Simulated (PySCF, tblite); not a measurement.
# C₄H₈S: changes of charge, electronic excitations, EPR parameters, part 2 of 3

tblite 0.8.0 and PySCF 2.14.0. Atoms count from 0. Earlier steps stand in the parts before.

## Step 9: Vibrational analysis with GFN2-xTB

Job settings and geometry (Å):

```
{"job": {"kind": "ir", "xc": "GFN2-xTB", "basis": "xTB"}, "charge": 1, "multiplicity": 2}
C      0.548332    -0.854186    -0.284648
C     -0.852550    -0.567264     0.244914
C     -1.150879     0.879105    -0.120427
S      0.381426     1.801179     0.027927
C      1.405388     0.331202     0.133529
H      0.949095    -1.782881     0.118180
H      0.534575    -0.937045    -1.373292
H     -1.593131    -1.236073    -0.190387
H     -0.882963    -0.690749     1.329333
H     -1.469630     0.975704    -1.165022
H     -1.917413     1.355632     0.492721
H      1.725243     0.251732     1.179250
H      2.305721     0.475758    -0.465582
```

The program printed:

```text
mode    cm-1     km/mol
  1     139.0     11.36
  2     251.9      0.09
  3     464.0      0.23
  4     523.6     11.24
  5     692.5     71.11
  6     706.8      7.82
  7     754.8      4.17
  8     811.0      7.07
  9     881.7      6.79
 10     937.8      0.25
 11     953.8      3.21
 12     989.9      6.35
 13    1010.7      0.10
 14    1080.7      0.13
 15    1115.6      0.10
 16    1147.6      0.05
 17    1155.5      2.59
 18    1182.9      5.03
 19    1213.4      2.39
 20    1286.1     10.59
 21    1315.1      0.58
 22    1363.3    129.62
 23    1372.9      0.98
 24    1460.3     23.00
 25    1469.4     11.33
 26    2916.4     17.90
 27    2916.6     33.51
 28    2991.2      4.80
 29    2991.8     40.68
 30    2994.0      4.15
 31    3002.2      9.30
 32    3033.7      1.63
 33    3038.1      0.72
ZPE 288.086  H(298)-E 304.296  G(298)-E 213.119 kJ/mol  S 305.81 J/(mol K)
```

Which atoms move in the most intense modes:

```
cm⁻¹  km/mol                                  atoms
 139    11.4              S3 18 %, C2 16 %, C4 16 %
 692    71.1              S3 28 %, C4 24 %, C2 24 %
1363   129.6  H10 24 %, H12 23 %, H9 22 %, H11 22 %
1460    23.0     H8 23 %, H6 23 %, H7 23 %, H5 22 %
1469    11.3     H6 23 %, H5 22 %, H8 22 %, H7 22 %
2916    17.9                               H11 86 %
2917    33.5                                H9 86 %
2992    40.7            H10 41 %, H12 35 %, H6 13 %
```

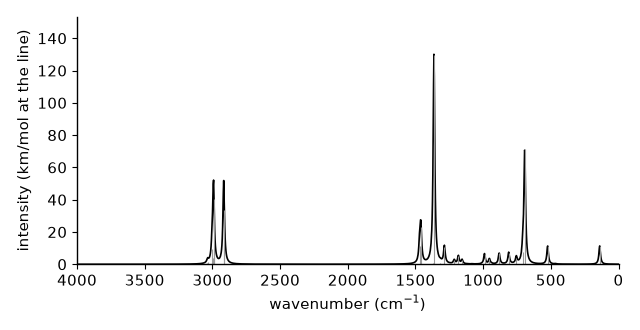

The infrared spectrum from these modes, unscaled. Lines are broadened to a width of 14 cm⁻¹ (Lorentzian).

## Step 10: Optimising the geometry at PBE0-D3(BJ)/def2-SVP

This step treats C4H8S+ (doublet), labelled `C1CC[S+]C1` (the label fixes atoms and charge, not where charge and spin sit).

The job, as its differences from that of step 9:

```diff
@@ -1,2 +1,2 @@
-{"job": {"kind": "ir", "xc": "GFN2-xTB", "basis": "xTB"}, "charge": 1, "multiplicity": 2}
+{"job": {"xc": "PBE0", "basis": "def2-SVP", "d3": "d3bj", "grid": 1, "kind": "geom"}, "charge": 1, "multiplicity": 2}
 C      0.548332    -0.854186    -0.284648
```

The program printed:

```text
step   0  E = -554.57386648  max force = 0.009656
step   1  E = -554.57524918  max force = 0.001991
step   2  E = -554.57526650  max force = 0.000160
step   3  E = -554.57526586  max force = 0.000083
optimisation converged
```

Run time: 31 s. Hardware: 1 thread of Arm Neoverse V2, shared host; peak memory 0.49 GiB.

Step by step:

```
step  energy from step 0 (eV)  largest force component (eV/Å)
   0                   0.0000                          0.4965
   1                  -0.0376                          0.1024
   2                  -0.0381                          0.0082
   3                  -0.0381                          0.0043
```

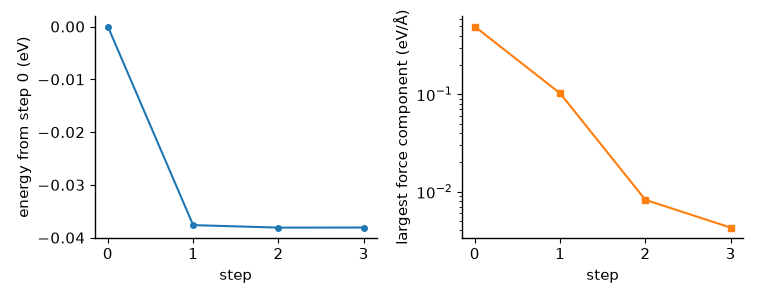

Energy and largest force along the relaxation.

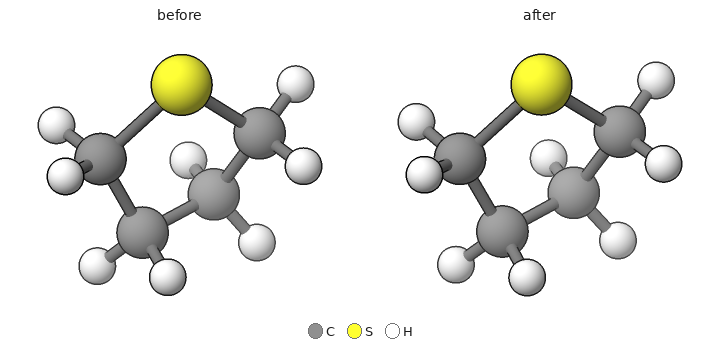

Before and after, at one scale.

Close pairs (by a distance rule), those that changed most:

```
  bond  before (Å)  after (Å)  change (Å)
 C2–H9       1.096      1.110      +0.014
C4–H11       1.096      1.110      +0.014
C4–H12       1.091      1.103      +0.012
C2–H10       1.091      1.103      +0.012
 C1–H7       1.089      1.099      +0.011
 C0–H5       1.089      1.099      +0.011
 C1–H8       1.092      1.102      +0.010
 C0–H6       1.092      1.102      +0.010
```

The end geometry stands in the next job.

```
                         at the end point                value
  point group (found at 0.08 Å tolerance)                   C2
rotational constants (GHz, main isotopes)  6.131, 4.416, 2.827
                                     ⟨S²⟩                0.754
```

## Step 11: Harmonic vibrations (C₄H₈S+ (doublet), C1CC[S+]C1): PBE0-D3(BJ)/def2-SVP

Job settings and geometry (Å):

```
{"job": {"xc": "PBE0", "basis": "def2-SVP", "d3": "d3bj", "grid": 2, "kind": "hessian"}, "charge": 1, "multiplicity": 2}
C      0.549054    -0.860802    -0.290671
C     -0.853352    -0.584209     0.237167
C     -1.166064     0.868621    -0.105431
S      0.371477     1.792877     0.048928
C      1.411355     0.324899     0.129574
H      0.971891    -1.793949     0.108461
H      0.546646    -0.945749    -1.389091
H     -1.609010    -1.246950    -0.208496
H     -0.897635    -0.724689     1.328970
H     -1.460955     1.009836    -1.166574
H     -1.934238     1.373381     0.504425
H      1.727848     0.276198     1.192736
H      2.323032     0.515540    -0.461550
```

The program printed:

```text
coarse grid: 10928 points
cycle   1  E = -554.4862296371  dE =  7.666e-01  |g| = 2.166e-01  |ddm| = 2.560e+00
cycle   2  E = -554.4838333487  dE =  2.396e-03  |g| = 2.272e-01  |ddm| = 6.835e-01
cycle   3  E = -554.5145427183  dE = -3.071e-02  |g| = 3.572e-02  |ddm| = 3.482e-01
cycle   4  E = -554.5151670452  dE = -6.243e-04  |g| = 1.837e-02  |ddm| = 6.313e-02
cycle   5  E = -554.5153577137  dE = -1.907e-04  |g| = 2.923e-03  |ddm| = 2.079e-02
cycle   6  E = -554.5153664333  dE = -8.720e-06  |g| = 1.294e-03  |ddm| = 6.043e-03
final grid: 99560 points
cycle   7  E = -554.5752862876  dE = -2.160e-05  |g| = 6.021e-03  |ddm| = 1.916e-02
cycle   8  E = -554.5752705058  dE =  1.578e-05  |g| = 8.099e-03  |ddm| = 1.478e-02
cycle   9  E = -554.5753061942  dE = -3.569e-05  |g| = 3.284e-04  |ddm| = 9.155e-03
cycle  10  E = -554.5753062579  dE = -6.362e-08  |g| = 1.661e-04  |ddm| = 5.060e-04
cycle  11  E = -554.5753062771  dE = -1.927e-08  |g| = 4.896e-05  |ddm| = 2.261e-04
cycle  12  E = -554.5753062803  dE = -3.171e-09  |g| = 1.080e-05  |ddm| = 1.327e-04
cycle  13  E = -554.5753062805  dE = -1.999e-10  |g| = 3.235e-06  |ddm| = 3.407e-05
cycle  14  E = -554.5753062805  dE = -9.322e-12  |g| = 1.307e-06  |ddm| = 7.419e-06
converged SCF energy = -554.5753062805

mode    cm-1
  1     151.8
  2     265.0
  3     485.3
  4     521.6
  5     646.7
  6     659.4
  7     758.4
  8     817.2
  9     887.3
 10     907.8
 11     954.5
 12     961.3
 13    1038.6
 14    1054.9
 15    1165.7
 16    1190.1
 17    1210.6
 18    1242.2
 19    1279.6
 20    1319.5
 21    1363.1
 22    1375.1
 23    1380.7
 24    1455.0
 25    1466.9
 26    3009.3
 27    3016.5
 28    3092.6
 29    3097.2
 30    3124.5
 31    3126.2
 32    3164.2
 33    3169.6
ZPE 295.229  H(298)-E 311.351  G(298)-E 220.409 kJ/mol  S 305.02 J/(mol K)
```

Wall time 8.1 min (1 thread of Arm Neoverse V2, shared host); peak memory 1.9 GiB.

Zero-point energy 295.23 kJ/mol (xTB gave 288.09).

## Step 12: Single point (C4H8S): wB97X-D3(BJ)/ma-def2-TZVP

Geometry: PBE0-D3(BJ)/def2-SVP, that of another charge or spin state.

The job, as its differences from that of step 11:

```diff
@@ -1,2 +1,2 @@
-{"job": {"xc": "PBE0", "basis": "def2-SVP", "d3": "d3bj", "grid": 2, "kind": "hessian"}, "charge": 1, "multiplicity": 2}
+{"job": {"kind": "sp", "xc": "wB97X", "basis": "ma-def2-TZVP", "d3": "d3bj", "grid": 2}, "charge": 0, "multiplicity": 1}
 C      0.549054    -0.860802    -0.290671
```

The program printed:

```text
coarse grid: 10928 points
cycle   1  E = -555.5937425043  dE =  7.619e-01  |g| = 2.612e-01  |ddm| = 2.504e+00
cycle   2  E = -555.6130887246  dE = -1.935e-02  |g| = 1.652e-01  |ddm| = 7.002e-01
cycle   3  E = -555.6192295120  dE = -6.141e-03  |g| = 4.056e-02  |ddm| = 2.957e-01
cycle   4  E = -555.6196982702  dE = -4.688e-04  |g| = 1.089e-02  |ddm| = 6.502e-02
cycle   5  E = -555.6197417559  dE = -4.349e-05  |g| = 4.319e-03  |ddm| = 2.794e-02
cycle   6  E = -555.6197478824  dE = -6.126e-06  |g| = 9.618e-04  |ddm| = 1.533e-02
final grid: 99560 points
cycle   7  E = -555.6106241836  dE = -4.565e-05  |g| = 3.481e-03  |ddm| = 4.679e-02
cycle   8  E = -555.6106254336  dE = -1.250e-06  |g| = 2.935e-03  |ddm| = 5.647e-03
cycle   9  E = -555.6106273614  dE = -1.928e-06  |g| = 2.344e-04  |ddm| = 3.447e-03
cycle  10  E = -555.6106273902  dE = -2.883e-08  |g| = 9.901e-05  |ddm| = 1.550e-03
cycle  11  E = -555.6106273935  dE = -3.306e-09  |g| = 2.714e-05  |ddm| = 4.295e-04
converged SCF energy = -555.6106273935
```

Run time: 13 s. Hardware: 1 thread of Arm Neoverse V2, shared host; peak memory 0.77 GiB.

## Step 13: Single point (C₄H₈S+ (doublet), C1CC[S+]C1): wB97X-D3(BJ)/ma-def2-TZVP

Geometry: PBE0-D3(BJ)/def2-SVP.

The job, as its differences from that of step 12:

```diff
@@ -1,2 +1,2 @@
-{"job": {"kind": "sp", "xc": "wB97X", "basis": "ma-def2-TZVP", "d3": "d3bj", "grid": 2}, "charge": 0, "multiplicity": 1}
+{"job": {"kind": "sp", "xc": "wB97X", "basis": "ma-def2-TZVP", "d3": "d3bj", "grid": 2}, "charge": 1, "multiplicity": 2}
 C      0.549054    -0.860802    -0.290671
```

The program printed:

```text
final grid: 99560 points
cycle   1  E = -555.2902793661  dE = -3.509e-02  |g| = 1.853e-01  |ddm| = 6.054e-01
cycle   2  E = -555.2999549346  dE = -9.676e-03  |g| = 1.256e-01  |ddm| = 3.167e-01
cycle   3  E = -555.3062782937  dE = -6.323e-03  |g| = 7.492e-03  |ddm| = 1.198e-01
cycle   4  E = -555.3063763666  dE = -9.807e-05  |g| = 3.979e-03  |ddm| = 1.650e-02
cycle   5  E = -555.3064062927  dE = -2.993e-05  |g| = 1.970e-03  |ddm| = 8.846e-03
cycle   6  E = -555.3064129112  dE = -6.619e-06  |g| = 5.672e-04  |ddm| = 3.671e-03
cycle   7  E = -555.3064137676  dE = -8.564e-07  |g| = 1.306e-04  |ddm| = 1.907e-03
cycle   8  E = -555.3064137998  dE = -3.221e-08  |g| = 4.425e-05  |ddm| = 3.933e-04
cycle   9  E = -555.3064138038  dE = -3.982e-09  |g| = 1.931e-05  |ddm| = 1.213e-04
converged SCF energy = -555.3064138038
```

Run time: 30 s. Hardware: 1 thread of Arm Neoverse V2, shared host; peak memory 0.82 GiB.

## Step 14: Single point (C4H8S): wB97X-D3(BJ)/ma-def2-TZVP in tetrahydrofuran

Geometry: PBE0-D3(BJ)/def2-SVP.

Job settings and geometry (Å):

```
{"job": {"kind": "sp", "xc": "wB97X", "basis": "ma-def2-TZVP", "d3": "d3bj", "grid": 2, "solvent": "tetrahydrofuran"}, "charge": 0, "multiplicity": 1}
C      0.550869    -0.838361    -0.280464
C     -0.847842    -0.549544     0.249399
C     -1.170573     0.884205    -0.150394
S      0.389081     1.829328     0.030237
C      1.426912     0.324875     0.165993
H      0.946917    -1.800543     0.081738
H      0.526806    -0.883907    -1.382173
H     -1.599459    -1.253917    -0.141439
H     -0.851770    -0.637974     1.348758
H     -1.510053     0.940242    -1.196740
H     -1.944380     1.338764     0.485013
H      1.752124     0.201585     1.211115
H      2.323356     0.446387    -0.459094
```

The program printed:

```text
final grid: 99560 points
cycle   1  E = -555.6187267420  dE = -5.342e-04  |g| = 1.137e-02  |ddm| = 1.792e-01
cycle   2  E = -555.6187912997  dE = -6.456e-05  |g| = 6.876e-03  |ddm| = 6.858e-02
cycle   3  E = -555.6188051411  dE = -1.384e-05  |g| = 2.185e-03  |ddm| = 2.442e-02
cycle   4  E = -555.6188090508  dE = -3.910e-06  |g| = 6.973e-04  |ddm| = 2.531e-02
cycle   5  E = -555.6188093343  dE = -2.835e-07  |g| = 2.496e-04  |ddm| = 6.137e-03
cycle   6  E = -555.6188093604  dE = -2.610e-08  |g| = 3.985e-05  |ddm| = 1.612e-03
cycle   7  E = -555.6188093621  dE = -1.696e-09  |g| = 6.246e-06  |ddm| = 4.472e-04
converged SCF energy = -555.6188093621
```

Wall time 14 s (1 thread of Arm Neoverse V2, shared host); peak memory 0.82 GiB.

## Step 15: Single point (C4H8S+ (doublet), C1CC[S+]C1): wB97X-D3(BJ)/ma-def2-TZVP in tetrahydrofuran

Geometry: PBE0-D3(BJ)/def2-SVP.

Job settings and geometry (Å):

```
{"job": {"kind": "sp", "xc": "wB97X", "basis": "ma-def2-TZVP", "d3": "d3bj", "grid": 2, "solvent": "tetrahydrofuran"}, "charge": 1, "multiplicity": 2}
C      0.549054    -0.860802    -0.290671
C     -0.853352    -0.584209     0.237167
C     -1.166064     0.868621    -0.105431
S      0.371477     1.792877     0.048928
C      1.411355     0.324899     0.129574
H      0.971891    -1.793949     0.108461
H      0.546646    -0.945749    -1.389091
H     -1.609010    -1.246950    -0.208496
H     -0.897635    -0.724689     1.328970
H     -1.460955     1.009836    -1.166574
H     -1.934238     1.373381     0.504425
H      1.727848     0.276198     1.192736
H      2.323032     0.515540    -0.461550
```

The program printed:

```text
final grid: 99560 points
cycle   1  E = -555.3864403276  dE = -4.163e-04  |g| = 8.535e-03  |ddm| = 1.087e-01
cycle   2  E = -555.3864771990  dE = -3.687e-05  |g| = 5.223e-03  |ddm| = 3.020e-02
cycle   3  E = -555.3864906040  dE = -1.341e-05  |g| = 1.000e-03  |ddm| = 6.161e-03
cycle   4  E = -555.3864916291  dE = -1.025e-06  |g| = 4.649e-04  |ddm| = 4.866e-03
cycle   5  E = -555.3864917652  dE = -1.361e-07  |g| = 7.134e-05  |ddm| = 1.104e-03
cycle   6  E = -555.3864917752  dE = -1.002e-08  |g| = 2.865e-05  |ddm| = 2.548e-04
cycle   7  E = -555.3864917780  dE = -2.753e-09  |g| = 1.020e-05  |ddm| = 1.377e-04
converged SCF energy = -555.3864917780
```

It took 22 s on 1 thread of Arm Neoverse V2, shared host; peak memory 0.82 GiB.

## Step 16: Changes of charge: wB97X-D3(BJ)/ma-def2-TZVP

This step combines the energies above: geometries from PBE0-D3(BJ)/def2-SVP, zero-point and thermal terms from PBE0-D3(BJ)/def2-SVP.

Job settings and geometry (Å):

```
{"job": {"kind": "rx", "dirs": [1], "geom": {"xc": "PBE0", "basis": "def2-SVP", "d3": "d3bj", "grid": 1}, "hess": 1, "level": {"xc": "wB97X", "basis": "ma-def2-TZVP", "d3": "d3bj", "solvents": ["tetrahydrofuran"]}}, "charge": 0, "multiplicity": 1}
C      0.550869    -0.838361    -0.280464
C     -0.847842    -0.549544     0.249399
C     -1.170573     0.884205    -0.150394
S      0.389081     1.829328     0.030237
C      1.426912     0.324875     0.165993
H      0.946917    -1.800543     0.081738
H      0.526806    -0.883907    -1.382173
H     -1.599459    -1.253917    -0.141439
H     -0.851770    -0.637974     1.348758
H     -1.510053     0.940242    -1.196740
H     -1.944380     1.338764     0.485013
H      1.752124     0.201585     1.211115
H      2.323356     0.446387    -0.459094
```

Output (the driver's rows laid out field by field):

```text
ionisation and electron attachment, wB97X-D3(BJ)/ma-def2-TZVP // PBE0-D3(BJ)/def2-SVP

row 1
  change                  oxidation
  charge                  1
  multiplicity            2
  vertical_ev             8.4737
  vertical_s2             0.755
  formula                 C4H8S
  smiles                  C1CC[S+]C1
  kept                    yes
  pieces                  1
  point_group             C2
  adiabatic_electronic_ev 8.3826
  adiabatic_ev            8.3376
  free_energy_ev          8.321
  s2                      0.755
  bonds_moved             2 3 1.833 1.801; 3 4 1.833 1.801; 2 9 1.101 1.11; 4 11 1.101 1.11
  spin_on                 3 S 0.908
  charge_moved            3 S 0.663
  vertical_back_ev        8.2781
  relaxation_parent_ev    0.1045
  relaxation_ion_ev       0.0911
  reorganisation_ev       0.1956
  solution                solvent tetrahydrofuran, absolute_potential_v 6.26, solvation_parent_kj -11.4, solvation_ion_kj -210.24
```

Wall time 15 min (1 thread of Arm Neoverse V2, shared host); peak memory 0.82 GiB.

Energy taken up on oxidation, or given off on reduction (eV; adiabatic with zero-point energy):

```
                    change     product  vertical  adiabatic  free energy  reorganisation  ⟨S²⟩
oxidation (multiplicity 2)  C1CC[S+]C1      8.47       8.34         8.32            0.20  0.76
```

On oxidation to multiplicity 2 charge changes most on S3 (+0.66 e); the spin sits on S3 (0.91); the bond C2–S3 goes from 1.833 to 1.801 Å; the absolute potential is 6.26 V in tetrahydrofuran.

## Step 17: Electronic excitations: TDDFT PBE0/def2-SVPD

The job, as its differences from that of step 16:

```diff
@@ -1,2 +1,2 @@
-{"job": {"kind": "rx", "dirs": [1], "geom": {"xc": "PBE0", "basis": "def2-SVP", "d3": "d3bj", "grid": 1}, "hess": 1, "level": {"xc": "wB97X", "basis": "ma-def2-TZVP", "d3": "d3bj", "solvents": ["tetrahydrofuran"]}}, "charge": 0, "multiplicity": 1}
+{"job": {"kind": "uv", "xc": "PBE0", "basis": "def2-SVPD", "nstates": 6, "ntriplets": 0}, "charge": 0, "multiplicity": 1}
 C      0.550869    -0.838361    -0.280464
```

With the program's defaults for keys left out, this is: TDDFT PBE0/def2-SVPD, vertical, gas phase, core orbitals frozen in the response.

The program printed:

```text
coarse grid: 10928 points
cycle   1  E = -554.8038664945  dE =  3.965e-01  |g| = 2.508e-01  |ddm| = 4.559e+00
cycle   2  E = -554.8050762053  dE = -1.210e-03  |g| = 2.669e-01  |ddm| = 8.223e-01
cycle   3  E = -554.8239326067  dE = -1.886e-02  |g| = 3.918e-02  |ddm| = 4.089e-01
cycle   4  E = -554.8242869793  dE = -3.544e-04  |g| = 1.581e-02  |ddm| = 1.494e-01
cycle   5  E = -554.8243567083  dE = -6.973e-05  |g| = 4.825e-03  |ddm| = 4.043e-02
cycle   6  E = -554.8243626539  dE = -5.946e-06  |g| = 5.311e-04  |ddm| = 9.409e-03
final grid: 99560 points
cycle   7  E = -554.8840607258  dE = -2.757e-05  |g| = 8.519e-03  |ddm| = 9.208e-02
cycle   8  E = -554.8840427116  dE =  1.801e-05  |g| = 1.180e-02  |ddm| = 2.979e-02
cycle   9  E = -554.8840798382  dE = -3.713e-05  |g| = 5.023e-04  |ddm| = 1.951e-02
cycle  10  E = -554.8840799069  dE = -6.869e-08  |g| = 1.240e-04  |ddm| = 1.768e-03
cycle  11  E = -554.8840799104  dE = -3.487e-09  |g| = 4.636e-05  |ddm| = 3.152e-04
cycle  12  E = -554.8840799110  dE = -6.223e-10  |g| = 6.403e-06  |ddm| = 1.160e-04
converged SCF energy = -554.8840799110

Static polarisability (au): isotropic 66.754, principal 57.511 70.656 72.095

Singlet excitations
state   eV       nm        f      main configurations
  1   5.1908    238.9   0.00000   H->L+1 0.94
  2   5.6649    218.9   0.01031   H->L 0.97
  3   6.2231    199.2   0.01803   H->L+3 0.97
  4   6.2503    198.4   0.02389   H->L+2 0.99
  5   6.7498    183.7   0.00230   H->L+4 0.79, H->L+6 0.15
  6   6.9582    178.2   0.00184   H->L+5 0.98
```

It took 15 s on 1 thread of Arm Neoverse V2, shared host; peak memory 0.84 GiB.

The orbitals next to the gap, with their largest atomic shares:

```
orbital     eV                      atoms
 HOMO−3  -9.99  S3 22 %, C2 16 %, C4 16 %
 HOMO−2  -9.51  C1 21 %, C0 21 %, H8 13 %
 HOMO−1  -8.65  S3 60 %, C4 10 %, C2 10 %
   HOMO  -6.16  S3 69 %, C2 10 %, C4 10 %
   LUMO   0.60  S3 16 %, C1 12 %, C0 12 %
 LUMO+1   0.64    S3 63 %, C4 8 %, C2 8 %
 LUMO+2   1.22  S3 41 %, H6 10 %, H8 10 %
```

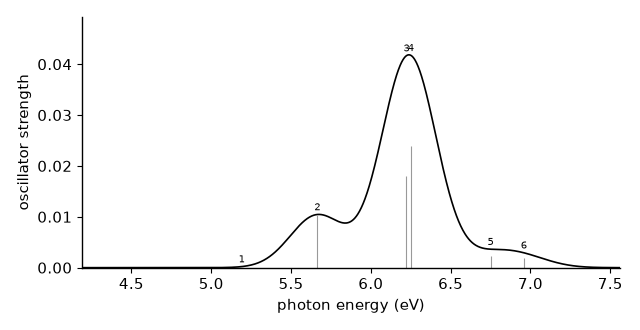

Absorption spectrum from the 6 singlet states computed; above the last one it falls off for lack of states. Lines are broadened to a width of 0.40 eV (Gaussian).

Further results of this job:

```
           property  computed
  dipole moment (D)      2.19
polarisability (Å³)      9.89
 HOMO–LUMO gap (eV)      6.76
      −ε(HOMO) (eV)      6.16
```

[end of part 2 of 3]
